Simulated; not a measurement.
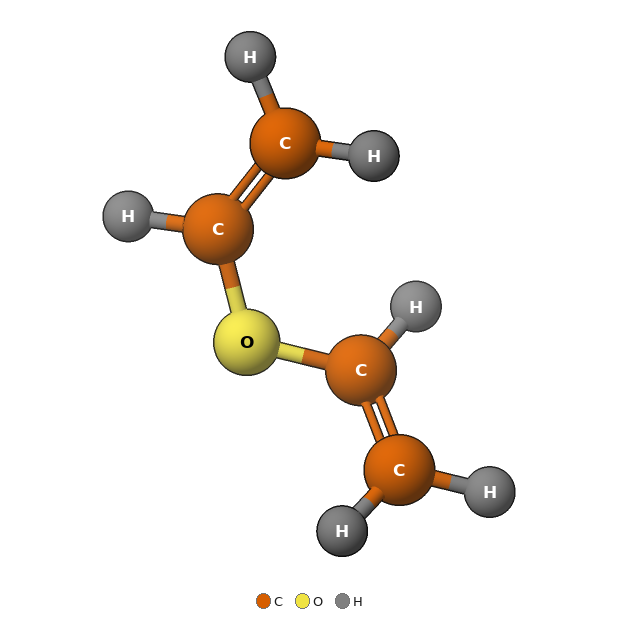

The structure as it stands in the input.

Input file:

```yaml
crystal:
  periodic: [false, false, false]
  atoms:
    - {symbol: C, position_ang: [-0.558239, 1.369401, 1.161441]}
    - {symbol: C, position_ang: [-0.981682, 0.117219, 1.051519]}
    - {symbol: O, position_ang: [-0.501851, -0.840160, 0.219929]}
    - {symbol: C, position_ang: [0.257440, -0.446861, -0.838997]}
    - {symbol: C, position_ang: [1.214977, -1.213453, -1.331721]}
    - {symbol: H, position_ang: [0.272183, 1.764556, 0.591578]}
    - {symbol: H, position_ang: [-1.047738, 2.024772, 1.867949]}
    - {symbol: H, position_ang: [-1.784450, -0.283657, 1.659145]}
    - {symbol: H, position_ang: [-0.024780, 0.511564, -1.267137]}
    - {symbol: H, position_ang: [1.475160, -2.158367, -0.871979]}
    - {symbol: H, position_ang: [1.744382, -0.901916, -2.221129]}
basis:
  gaussian: {orbitals: def2-SVP}
magnetization: {spin_polarized: true, initial_magnetization: 0}
hamiltonian: {xc: {name: PBE}, dispersion: d3bj}
md: {timestep: 1 fs, n_steps: 50, ensemble: nvt_nose_hoover, temperature: 500, initial_velocities: maxwell_boltzmann, seed: 887}
```

It was started with:

```sh
dft run in.yaml --threads 4 --pin off --events-out ev --progress --plain --max-ram 10444MiB
```

What the program printed (its end):

```
mean field -6278.37506042 eV, -230.7260278351 hartree, gradient 2.1e-5 eV, S^2 0.000000; 1 other end points of the search recorded, 0 dependent functions left out
the calculation of the forces begins
reference -6278.37509315 eV, -230.7260290378 hartree; 19, 19 occupied and 81, 81 virtual orbitals, 1123 factors
md step    50: t =    50.00 fs  T =   303.8 K  F+E_penalty+E_count = -6278.56878872 eV  E_kin = 0.353458 eV  conserved = -6278.24993084 eV  (33 SCF iters, 3 dispersion substeps)
Total energy: -6278.56882145 eV, -230.7331484216 hartree
Atom 0 at    -0.564426     1.428343     1.228847 Å, force     0.947817    -1.454110    -1.191974 eV/Å
Atom 1 at    -0.980986     0.123738     1.076463 Å, force     2.065021     1.256245    -1.716126 eV/Å
Atom 2 at    -0.503840    -0.871496     0.185660 Å, force    -0.660939     1.791087     0.705626 eV/Å
Atom 3 at     0.223985    -0.451443    -0.917429 Å, force    -0.076591    -0.591206    -0.397792 eV/Å
Atom 4 at     1.262605    -1.226573    -1.311009 Å, force    -0.830412    -0.652041     1.456075 eV/Å
Atom 5 at     0.305936     1.919475     0.666531 Å, force    -1.087512    -0.710449     0.597928 eV/Å
Atom 6 at    -1.042468     1.982787     2.028757 Å, force    -0.263207     0.419835     0.273621 eV/Å
Atom 7 at    -1.780958    -0.236922     1.668711 Å, force    -1.107649    -0.865402     0.850778 eV/Å
Atom 8 at    -0.220153     0.377540    -1.561073 Å, force     0.498138    -0.427027     0.923251 eV/Å
Atom 9 at     1.490228    -2.172918    -0.714894 Å, force    -0.003053     1.146398    -0.594503 eV/Å
Atom 10 at     1.810287    -0.984717    -2.198311 Å, force     0.518386     0.086671    -0.906885 eV/Å
Dipole moment:    -0.029897     0.148778    -0.038003 e Å
```

Self-consistency was reached.

Run time: the calculation behind this (11 atoms in its input) took 35 s of wall time on 4 threads of Intel Xeon 6975P-C. The host was shared, so the time is rough. The program was a development build.
